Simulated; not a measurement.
## Dielectric response of CsPbCl3 (001), CsCl faces films

How well do thin perovskite CsPbCl3 (001), CsCl faces films screen a perpendicular field?

Method: plane-wave DFT, PBE, built-in PAW (set soft_1); PAW set soft_1, in the first sound run; inputs show where later runs differ.

### 1. Starting point

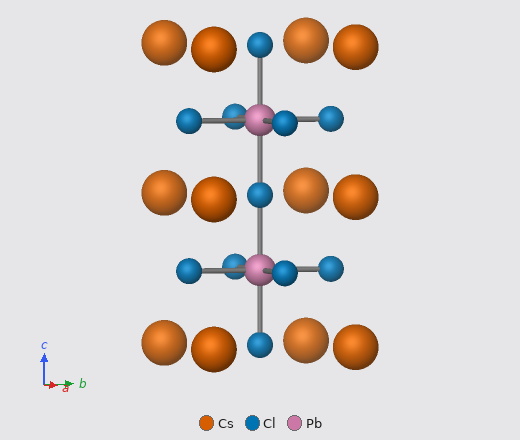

The starting structure, seen from the side, with the c axis up (caesium orange, chlorine blue, lead pink). Some periodic images of atoms are drawn too.

The cell holds 12 atoms: 3 Cs, 7 Cl and 2 Pb. Cell: a = 5.610 Å, b = 5.610 Å, c = 29.220 Å, α = 90.0°, β = 90.0°, γ = 90.0°. It derives from CsPbCl3 (perovskite CsPbCl3). Vacuum lies along c.

### 2. Relaxing the slab, 12 atoms, units 2

The structure is relaxed first, because levels and dipoles at a surface follow the positions of the outer atoms.

File input.yaml:

```yaml
crystal:
  lattice:
    - [5.61, 0.0, 0.0]
    - [0.0, 5.61, 0.0]
    - [0.0, 0.0, 29.22]
  atoms:
    - { symbol: Cs, position: [0.0, 0.0, 0.3080082136] }
    - { symbol: Cl, position: [0.5, 0.5, 0.3080082136] }
    - { symbol: Pb, position: [0.5, 0.5, 0.4040041068] }
    - { symbol: Cl, position: [0.0, 0.5, 0.4040041068] }
    - { symbol: Cl, position: [0.5, 0.0, 0.4040041068] }
    - { symbol: Cs, position: [0.0, 0.0, 0.5] }
    - { symbol: Cl, position: [0.5, 0.5, 0.5] }
    - { symbol: Pb, position: [0.5, 0.5, 0.5959958932] }
    - { symbol: Cl, position: [0.0, 0.5, 0.5959958932] }
    - { symbol: Cl, position: [0.5, 0.0, 0.5959958932] }
    - { symbol: Cs, position: [0.0, 0.0, 0.6919917864] }
    - { symbol: Cl, position: [0.5, 0.5, 0.6919917864] }
kpoints:
  mp_grid: { grid: [6, 6, 1] }
hamiltonian:
  xc: pbe
  pseudopotentials: { kind: paw, paw: { folder: soft_1 } }
scf:
  occupations: { method: fixed }
  convergence: { dr2_threshold: 1.0e-09 }
efield:
  axis: 3
  dipole_correction: true
  ramp_position: 0.97
  ramp_width: 0.06
relax:
  f_tol: 0.003
  max_steps: 100
output:
  eigenvalues: true
  write_potential: true
  write_density: true
  volumetric_format: npy
```

Launch:

```bash
dft run input.yaml --threads 4 --pin off --max-ram 8192MiB --backend cpu --events-out ev --progress --plain --runs-dir out
```

Numbers of over 12 decimals in the logs are rounded to 6 here.

Output:

```text
Engine: dft, aarch64-unknown-linux-gnu
Pseudopotentials: kind: paw
Pseudopotential: Cs, paw, valence charge 9, recommended cutoff 420 eV (normal), soft_1/Cs.paw
Pseudopotential: Cl, paw, valence charge 7, recommended cutoff 420 eV (normal), soft_1/Cl.paw
Pseudopotential: Pb, paw, valence charge 14, recommended cutoff 420 eV (normal), soft_1/Pb.paw
Functional definition: PBE
  parameter kappa = 0.804
  parameter beta = 0.066725
  exchange = pbe_x(kappa = kappa, mu = beta*pi^2/3)
  correlation = pbe_c(beta = beta)
Crystal: 12 atoms, lattice volume = 919.615 Å³
Basis set: ecut = 420 eV, 18005 PW (Γ), exchange–correlation on 80×80×400 points (8 copies of the dense FFT grid, shifted against one another)
Bands: 64, of which v1, the nominal top of the filled ones, is band 52 counted from 1 (51 counted from 0)
Symmetry: 8 space group operations
k-points: 10 of 36
Non-local potential: Cs, projectors of the file, l = 0: 3, l = 1: 2, l = 2: 2, l = 3: 2
Non-local potential: Cl, projectors of the file, l = 0: 2, l = 1: 2, l = 2: 1
Non-local potential: Pb, projectors of the file, l = 0: 2, l = 1: 2, l = 2: 2, l = 3: 1
PAW form: soft (Blöchl's): semilocal exchange-correlation on the pseudo side does not see the compensation charge
PAW one-centre angular grid: Cs, 194 points (default); XC on 64 Gauss nodes
PAW one-centre angular grid: Cl, 110 points (default); XC on 64 Gauss nodes
PAW one-centre angular grid: Pb, 590 points (default); XC on 64 Gauss nodes
Initial density: superposition of atomic densities (neutral atoms: chi_scale 0, normalization atom)
Initial wavefunctions: pseudopotential atomic-orbital guess
Functional: x = pbe(κ = 0.804, μ = 0.219515), c = pbe(β = 0.066725)
SCF iter   1: F=—  HF=-48408.395600 eV  |F-HF|=—  |Δ(HF+E_count)|=         —  Δρ=1.84e-2  dr2=7.99e0  ethr=3.10e-3  p=0.000 e·Å  D=1.20e-14 V/Å  ΔV_dip=-0.00 eV  dr2_dipole=4.74e-11  V_vac-E_F(+/−)=6.46/6.46 eV  ⟨swp⟩=5.3  Hψ=2440  notcnv=0  defer=88
efield: sawtooth ramp at fractional position 0.9700 (set: `efield.ramp_position`, or a place that a band, a saddle search or an elastic batch's reference lends), width 0.0600; the density the first Hamiltonian is built on has a dipole p = 0.000 e·Å; the dipole correction subtracts the counter field D = 1.20e-14 V/Å, which shifts the + side's vacuum level by -0.00 eV against the − side's; the planar-averaged density in the ramp window peaks in size at 9.9e-8 e/Å³
preconditioner: auto → Resta (q_TF=auto, 1.897 Å⁻¹)  ε∞=1.9  [insulator: Δε(μ)=2.832 eV  Ē_g=13.057 eV  n_scr=112 (ndim 8)  ℏωp=12.1 eV  f_vac=0.479  ε∞_Penn≈1.9  vacuum switching on, ρ_ref=1.2e-2 e/Å³]
SCF iter   2: F=—  HF=-48405.668041 eV  |F-HF|=—  |Δ(HF+E_count)|=    2.73e0  Δρ=6.43e-3  dr2=5.90e-1  ethr=3.10e-3  p=0.000 e·Å  D=4.14e-6 V/Å  ΔV_dip=-0.00 eV  dr2_dipole=6.64e-10  V_vac-E_F(+/−)=4.66/4.66 eV  ⟨swp⟩=3.0  Hψ=1242  notcnv=0  defer=85
density mixer auto → msr1: gapped (density of states about μ 0.00 of a free-electron gas's, 112 screened modes)
SCF iter   3: F=—  HF=-48405.561730 eV  |F-HF|=—  |Δ(HF+E_count)|=   1.06e-1  Δρ=3.03e-3  dr2=1.01e-1  ethr=5.67e-4  p=-0.000 e·Å  D=-2.06e-6 V/Å  ΔV_dip=0.00 eV  dr2_dipole=2.37e-10  V_vac-E_F(+/−)=3.85/3.85 eV  ⟨swp⟩=3.5  Hψ=992  notcnv=0  defer=100
SCF iter   4: F=—  HF=-48405.563983 eV  |F-HF|=—  |Δ(HF+E_count)|=   2.25e-3  Δρ=5.07e-4  dr2=5.97e-3  ethr=9.74e-5  p=0.000 e·Å  D=6.17e-6 V/Å  ΔV_dip=-0.00 eV  dr2_dipole=1.42e-9  V_vac-E_F(+/−)=3.52/3.52 eV  ⟨swp⟩=3.4  Hψ=951  notcnv=0  defer=100
SCF iter   5: F=—  HF=-48405.563386 eV  |F-HF|=—  |Δ(HF+E_count)|=   5.97e-4  Δρ=2.01e-4  dr2=6.27e-4  ethr=5.74e-6  p=-0.000 e·Å  D=-9.65e-7 V/Å  ΔV_dip=0.00 eV  dr2_dipole=5.50e-11  V_vac-E_F(+/−)=3.45/3.45 eV  ⟨swp⟩=3.7  Hψ=1418  notcnv=0  defer=100
SCF iter   6: F=—  HF=-48405.563494 eV  |F-HF|=—  |Δ(HF+E_count)|=   1.07e-4  Δρ=5.52e-5  dr2=3.23e-5  ethr=6.03e-7  p=-0.000 e·Å  D=-3.16e-7 V/Å  ΔV_dip=0.00 eV  dr2_dipole=1.60e-12  V_vac-E_F(+/−)=3.46/3.46 eV  ⟨swp⟩=3.1  Hψ=891  notcnv=0  defer=100
SCF iter   7: F=—  HF=-48405.563513 eV  |F-HF|=—  |Δ(HF+E_count)|=   1.94e-5  Δρ=1.14e-5  dr2=9.93e-7  ethr=3.11e-8  p=-0.000 e·Å  D=-7.20e-8 V/Å  ΔV_dip=0.00 eV  dr2_dipole=9.56e-14  V_vac-E_F(+/−)=3.46/3.46 eV  ⟨swp⟩=2.1  Hψ=926  notcnv=0  defer=99
SCF iter   8: F=—  HF=-48405.563182 eV  |F-HF|=—  |Δ(HF+E_count)|=   3.31e-4  Δρ=2.75e-6  dr2=7.49e-8  ethr=9.55e-10  p=-0.000 e·Å  D=-1.28e-7 V/Å  ΔV_dip=0.00 eV  dr2_dipole=2.01e-13  V_vac-E_F(+/−)=3.46/3.46 eV  ⟨swp⟩=2.0  Hψ=975  notcnv=0  defer=94
SCF iter   9: F=—  HF=-48405.563182 eV  |F-HF|=—  |Δ(HF+E_count)|=   9.01e-8  Δρ=7.54e-7  dr2=7.08e-9  ethr=7.21e-11  p=0.000 e·Å  D=3.68e-9 V/Å  ΔV_dip=-0.00 eV  dr2_dipole=2.02e-13  V_vac-E_F(+/−)=3.46/3.46 eV  ⟨swp⟩=2.1  Hψ=970  notcnv=0  defer=94
SCF iter  10: F=-48405.563182 eV  HF=-48405.563182 eV  |F-HF|=1.16e-10  |Δ(HF+E_count)|=   4.41e-9  Δρ=2.13e-7  dr2=4.64e-10  ethr=1.00e-12  p=-0.000 e·Å  D=-1.08e-7 V/Å  ΔV_dip=0.00 eV  dr2_dipole=4.62e-13  V_vac-E_F(+/−)=3.46/3.46 eV  ⟨swp⟩=27.4  Hψ=6348  notcnv=0
SCF 1 converged in 10 iterations: F = -48405.563182 eV  dr2 = 4.64e-10
  greatest PAW one-centre occupation: 0.983 electrons in one spin orbital (limit 2), on the Pb atom at site 2 (counted from 0), in its partial waves of l = 2
relax step   1: F+E_penalty+E_count = -48405.56318177 eV  Δ(F+E_penalty+E_count) = +0.000e0 eV  max|allowed force component| = 5.375e-1 eV/Å  Δτ_max = 0.0000 Å  (10 SCF iters, accepted)
Initial density: handed on by an earlier stage of this run
Initial wavefunctions: those handed on with the density
iter 1 solved again at ethr=1.53e-4 eV; its pass at ethr=3.10e-3 eV (dr2=1.59e-1 eV) is discarded
SCF iter   1: F=—  HF=-48405.794101 eV  |F-HF|=—  |Δ(HF+E_count)|=         —  Δρ=2.11e-3  dr2=1.55e-1  ethr=1.53e-4  p=-0.000 e·Å  D=-1.08e-7 V/Å  ΔV_dip=0.00 eV  dr2_dipole=1.07e-12  V_vac-E_F(+/−)=3.64/3.64 eV  ⟨swp⟩=1.4  Hψ=2129  notcnv=0  defer=96
efield: sawtooth ramp at fractional position 0.9700 (set: `efield.ramp_position`, or a place that a band, a saddle search or an elastic batch's reference lends), width 0.0600; the density the first Hamiltonian is built on has a dipole p = -0.000 e·Å; the dipole correction subtracts the counter field D = -1.08e-7 V/Å, which shifts the + side's vacuum level by +0.00 eV against the − side's; the planar-averaged density in the ramp window peaks in size at 2.9e-7 e/Å³
[...]
SCF iter   9: F=-48405.800487 eV  HF=-48405.800487 eV  |F-HF|=1.67e-10  |Δ(HF+E_count)|=   3.11e-9  Δρ=1.13e-7  dr2=1.36e-10  ethr=1.00e-12  p=-0.000 e·Å  D=-8.39e-8 V/Å  ΔV_dip=0.00 eV  dr2_dipole=3.24e-13  V_vac-E_F(+/−)=4.67/4.67 eV  ⟨swp⟩=21.8  Hψ=5267  notcnv=0
SCF 3 converged in 9 iterations: F = -48405.800487 eV  dr2 = 1.36e-10
relax step   3: F+E_penalty+E_count = -48405.80048718 eV  Δ(F+E_penalty+E_count) = -4.497e-2 eV  max|allowed force component| = 1.343e-1 eV/Å  Δτ_max = 0.1487 Å  (9 SCF iters, accepted)
[...]
relax step   4: F+E_penalty+E_count = -48405.80956760 eV  Δ(F+E_penalty+E_count) = -9.080e-3 eV  max|allowed force component| = 1.041e-1 eV/Å  Δτ_max = 0.0465 Å  (8 SCF iters, accepted)
[...]
relax step   5: F+E_penalty+E_count = -48405.81365855 eV  Δ(F+E_penalty+E_count) = -4.091e-3 eV  max|allowed force component| = 1.126e-2 eV/Å  Δτ_max = 0.0338 Å  (10 SCF iters, accepted)
[...]
relax step   6: F+E_penalty+E_count = -48405.81383047 eV  Δ(F+E_penalty+E_count) = -1.719e-4 eV  max|allowed force component| = 2.734e-3 eV/Å  Δτ_max = 0.0129 Å  (7 SCF iters, accepted)
SCF iter   1: F=—  HF=-48405.814185 eV  |F-HF|=—  |Δ(HF+E_count)|=         —  Δρ=4.18e-5  dr2=3.97e-5  ethr=2.11e-7  p=0.000 e·Å  D=6.73e-8 V/Å  ΔV_dip=-0.00 eV  dr2_dipole=1.10e-12  V_vac-E_F(+/−)=4.63/4.63 eV  ⟨swp⟩=2.8  Hψ=1326  notcnv=0  defer=100
efield: sawtooth ramp at fractional position 0.9700 (set: `efield.ramp_position`, or a place that a band, a saddle search or an elastic batch's reference lends), width 0.0600; the density the first Hamiltonian is built on has a dipole p = 0.000 e·Å; the dipole correction subtracts the counter field D = 6.73e-8 V/Å, which shifts the + side's vacuum level by -0.00 eV against the − side's; the planar-averaged density in the ramp window peaks in size at 2.9e-7 e/Å³
preconditioner: auto → Resta (q_TF=auto, 1.897 Å⁻¹)  ε∞=1.9  [insulator: Δε(μ)=2.417 eV  Ē_g=12.636 eV  n_scr=112 (ndim 8)  ℏωp=12.1 eV  f_vac=0.518  ε∞_Penn≈1.9  vacuum switching on, ρ_ref=1.2e-2 e/Å³]
SCF iter   2: F=—  HF=-48405.814184 eV  |F-HF|=—  |Δ(HF+E_count)|=   6.69e-7  Δρ=2.15e-5  dr2=4.42e-6  ethr=3.82e-8  p=-0.000 e·Å  D=-1.21e-7 V/Å  ΔV_dip=0.00 eV  dr2_dipole=2.08e-14  V_vac-E_F(+/−)=4.63/4.63 eV  ⟨swp⟩=2.0  Hψ=928  notcnv=0  defer=84  κ⁻¹=1.0e0(r=1)
density mixer auto → broyden: gapped, where msr1 would fit the directions that read negative (density of states about μ 0.00 of a free-electron gas's, 112 screened modes)
SCF iter   3: F=—  HF=-48405.813842 eV  |F-HF|=—  |Δ(HF+E_count)|=   3.43e-4  Δρ=1.02e-5  dr2=1.10e-6  ethr=4.25e-9  p=-0.000 e·Å  D=-9.39e-8 V/Å  ΔV_dip=0.00 eV  dr2_dipole=1.27e-14  V_vac-E_F(+/−)=4.63/4.63 eV  ⟨swp⟩=2.0  Hψ=1024  notcnv=0  defer=59  κ⁻¹=7.8e-2(r=2)
SCF iter   4: F=—  HF=-48405.813842 eV  |F-HF|=—  |Δ(HF+E_count)|=   2.81e-7  Δρ=2.58e-6  dr2=6.20e-8  ethr=1.06e-9  p=-0.000 e·Å  D=-1.15e-7 V/Å  ΔV_dip=0.00 eV  dr2_dipole=2.58e-16  V_vac-E_F(+/−)=4.63/4.63 eV  ⟨swp⟩=2.0  Hψ=767  notcnv=0  defer=59  κ⁻¹=7.9e-3(r=3)
SCF iter   5: F=—  HF=-48405.813842 eV  |F-HF|=—  |Δ(HF+E_count)|=   4.32e-8  Δρ=8.95e-7  dr2=4.81e-9  ethr=5.96e-11  p=-0.000 e·Å  D=-1.20e-7 V/Å  ΔV_dip=0.00 eV  dr2_dipole=8.30e-15  V_vac-E_F(+/−)=4.63/4.63 eV  ⟨swp⟩=2.0  Hψ=841  notcnv=0  defer=61  κ⁻¹=2.3e-4(r=4)
SCF iter   6: F=-48405.813842 eV  HF=-48405.813842 eV  |F-HF|=4.73e-10  |Δ(HF+E_count)|=   4.55e-9  Δρ=2.62e-7  dr2=3.32e-10  ethr=1.00e-12  p=-0.000 e·Å  D=-1.45e-7 V/Å  ΔV_dip=0.00 eV  dr2_dipole=1.85e-13  V_vac-E_F(+/−)=4.63/4.63 eV  ⟨swp⟩=15.1  Hψ=4528  notcnv=0
SCF 7 converged in 6 iterations: F = -48405.813842 eV  dr2 = 3.32e-10
relax step   7: F+E_penalty+E_count = -48405.81384207 eV  Δ(F+E_penalty+E_count) = -1.160e-5 eV  max|allowed force component| = 9.712e-4 eV/Å  Δτ_max = 0.0032 Å  (6 SCF iters, accepted)
WARN: The output density's exchange-correlation potential varies sharply where the density is thin. Do not read a vacuum level from v_tot or v_xc, or from such a field of the output density. On a cell that repeats whose density bears no net charge and no dipole along the vacuum's axis use v_es (v_loc + v_h of the components); under efield.dipole_correction with no amplitude use v_es + v_field, which holds any externa [...]
SCF converged after 6 iterations
Stability not checked: this state was not tested for a lower state beside it, because the mixer in use, unlike msr1, does not test its closes by its own steps (another_mixer; see scf.mixing.algorithm and scf.lower_state_search)
Free energy (F): -48405.813842 eV
Harris-Foulkes:  -48405.813842 eV  (|F-HF|=4.73e-10)
Internal energy: -48405.813842 eV  (E = F + TS)
E sigma→0 (E₀):  -48405.813842 eV
Fermi energy:    -0.688592 eV
Dipole field:    D = 0.000000 V/Å  (p = 0.000001 e·Å, saw-weighted, corrected)
Work function:   Φ+ = 4.6312 eV   Φ− = 4.6312 eV
Levels:          The Fermi level and band energies are counted from a zero that moves with the ramp; work functions are not
--- Per-component energies (eV) ---
  E_band       = -995.752715
  E_kinetic    = 2083.752141
  E_local      = -51886.845978  (includes V_loc(G=0)·N_el)
  E_nonlocal   = 897.152151
  E_hartree    = 24994.218789
  E_xc         = -1707.956566
  E_vxc        = -1510.047299  (∫ρ·V_xc dr)
  E_paw        = -40573.739555  (= ΣΔE_a)
  E_vpaw       = -568.202495  (= ΣTr[D̂ρ^β])
  E_aug_tail   = 0.000727  (compensation charges beyond the density's cutoff)
  E_efield     = 0.000000  (sawtooth field / dipole correction)
  E_vefield    = 0.000000  (∫n·V_field dr)
  E_ewald      = 17787.604449
  E_smearing   = -0.000000  (= −TS)
  E_closure    = -0.000000  (closes the sum)
  Σ components = -48405.813842   (vs F -48405.813842, Δ=0.00e0)
--- Forces (eV/Å), atoms counted from 1 ---
  atom   1  Cs     0.00000000     0.00000000     0.00025129
  atom   2  Cl     0.00000000     0.00000000    -0.00097117
  atom   3  Pb    -0.00000000     0.00000000     0.00036421
  atom   4  Cl    -0.00000000     0.00000000    -0.00022580
  atom   5  Cl     0.00000000     0.00000000    -0.00022580
  atom   6  Cs    -0.00000000     0.00000000     0.00000046
  atom   7  Cl     0.00000000     0.00000000    -0.00000105
  atom   8  Pb     0.00000000     0.00000000    -0.00036161
  atom   9  Cl     0.00000000     0.00000000     0.00022522
  atom  10  Cl     0.00000000     0.00000000     0.00022522
  atom  11  Cs     0.00000000     0.00000000    -0.00025059
  atom  12  Cl    -0.00000000     0.00000000     0.00096959
  max |Σ_I F_I| component: 3.55e-8 eV/Å
--- Band table (eV; the first three rows and the last of 10) ---
  k-point 0: bands = [... 48 lower, -2.4534, -2.4460, -2.4460, -2.0302, 2.6747, 2.8047, 3.2014, 3.8133, ... 8 higher]
  k-point 1: bands = [... 48 lower, -2.4642, -2.4579, -2.4047, -1.9748, 2.8166, 2.9696, 3.2359, 3.8700, ... 8 higher]
  k-point 2: bands = [... 48 lower, -2.4844, -2.4423, -2.2418, -1.7331, 2.8719, 3.1171, 3.2368, 3.3842, ... 8 higher]
  k-point 9: bands = [... 48 lower, -2.3868, -2.3868, -1.0487, -0.6886, 1.7279, 1.7279, 1.9343, 1.9343, ... 8 higher]
--- Relaxed structure (7 steps of the walk, 7 accepted, 0 SCFs on fresh bases) ---
  F+E_penalty+E_count = -48405.81384207 eV   max|allowed force component| = 9.712e-4 eV/Å
  atoms:
    - { symbol: Cs, position: [0, 0.0, 0.318071] }
    - { symbol: Cl, position: [0.500000, 0.500000, 0.301844] }
    - { symbol: Pb, position: [0.500000, 0.500000, 0.398310] }
    - { symbol: Cl, position: [0, 0.500000, 0.400580] }
    - { symbol: Cl, position: [0.500000, 0.0, 0.400580] }
    - { symbol: Cs, position: [0, 0.0, 0.500000] }
    - { symbol: Cl, position: [0.500000, 0.500000, 0.500000] }
    - { symbol: Pb, position: [0.500000, 0.500000, 0.601690] }
    - { symbol: Cl, position: [0, 0.500000, 0.599420] }
    - { symbol: Cl, position: [0.500000, 0.0, 0.599420] }
    - { symbol: Cs, position: [0, 0.0, 0.681929] }
    - { symbol: Cl, position: [0.500000, 0.500000, 0.698156] }
```

Elapsed: 1.7 min, on 4 threads of Arm Neoverse V2, shared host; peak memory 1.8 GiB; 6.8 min of CPU time.

Step by step:

```
step  energy less that of the first step (eV)  largest force component (eV/Å)
   1                                   0.0000                          0.5375
   2                                  -0.1923                          0.2070
   3                                  -0.2373                          0.1343
   4                                  -0.2464                          0.1041
   5                                  -0.2505                          0.0113
   6                                  -0.2506                          0.0027
   7                                  -0.2507                          0.0010
```

The run keeps the 8 symmetry operations that it works with, so distortions that break them were not tested.

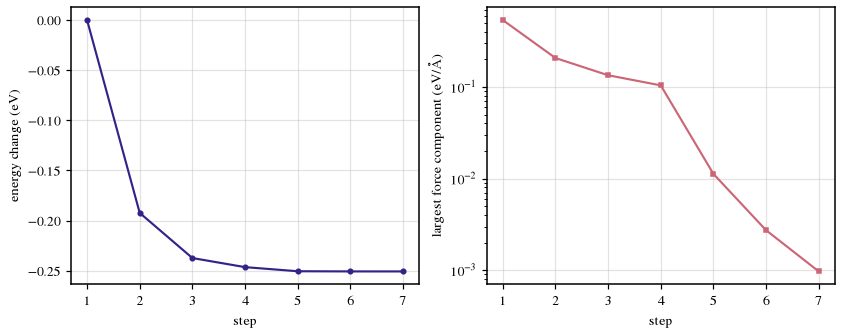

Energy and largest force along the relaxation.

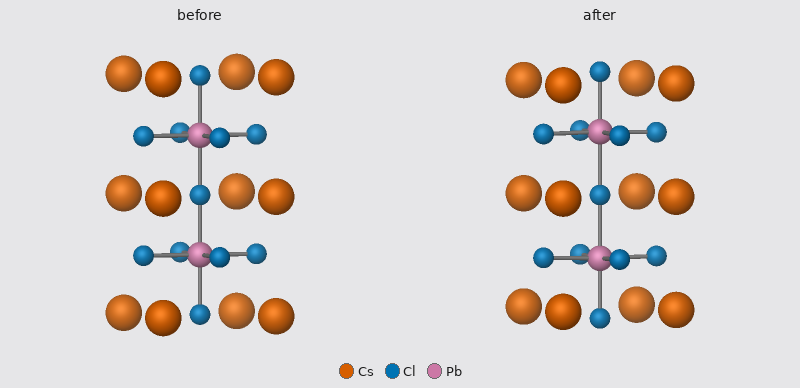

Before and after, at one scale.

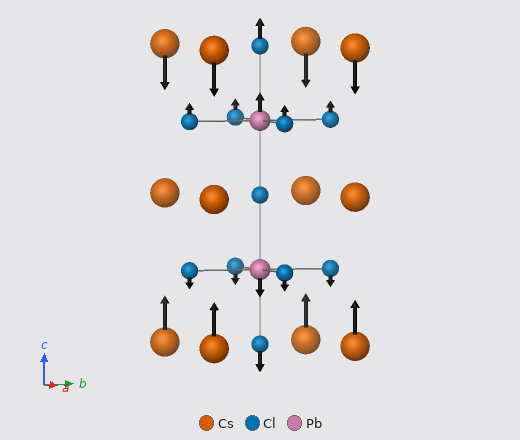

Displacements in the relaxation, exaggerated; the longest in the cell stands for 0.29 Å. Some periodic images of atoms are drawn too.

The atoms that moved most (Å):

```
atom     dx     dy      dz  length
Cs11  0.000  0.000  -0.294   0.294
 Cs1  0.000  0.000   0.294   0.294
Cl12  0.000  0.000   0.180   0.180
 Cl2  0.000  0.000  -0.180   0.180
 Pb3  0.000  0.000  -0.166   0.166
 Pb8  0.000  0.000   0.166   0.166
 Cl9  0.000  0.000   0.100   0.100
Cl10  0.000  0.000   0.100   0.100
```

This step gave:

- gap on the k-mesh: 2.417 eV
- dipole along the normal: 6.33e-7 e·Å
- ionisation energy, upper face: 4.631 eV
- electron affinity, upper face: 2.215 eV

Running mean over 5.61 Å of the planar mean; the ramp of the sawtooth is left out. The electron's electrostatic potential energy less the highest filled level by z:

```
z (Å)  electron's electrostatic potential energy less the highest filled level (eV)
  5.0                                                                          4.58
  7.5                                                                          2.52
 10.0                                                                        -0.532
 12.5                                                                        -0.717
 15.0                                                                       -0.0609
 17.5                                                                        -0.690
 20.0                                                                         0.202
 22.5                                                                          3.04
 25.0                                                                          4.63
```

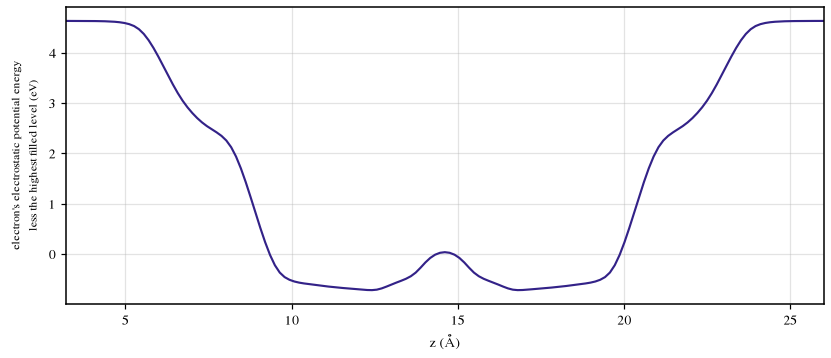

Electron's electrostatic potential energy less the highest filled level, plotted against z.

The relaxation took 7 steps and lowered the energy by 0.25 eV; the largest force on the free atoms ends at 9.7e-4 eV/Å.

The gap is 2.42 eV, with the valence edge 4.63 eV and the conduction edge 2.21 eV under the upper vacuum level.

(Part 1 of 5 ends here.)

[Logs are printed without paths, hosts, clocks, repeated set-up lines and the standing remarks that a program may print on its own settings, such as how far it seeks lower states.]

[Hosts, paths, dates, database ids (printed as entryN), source tags and the programs' standing remarks are cut or masked in the printed files.]

[Maps of the electrostatic potential energy from the program leave out the sawtooth potential of an applied field or a dipole correction, so their vacuum need not be flat; planar profiles and work functions include it.]
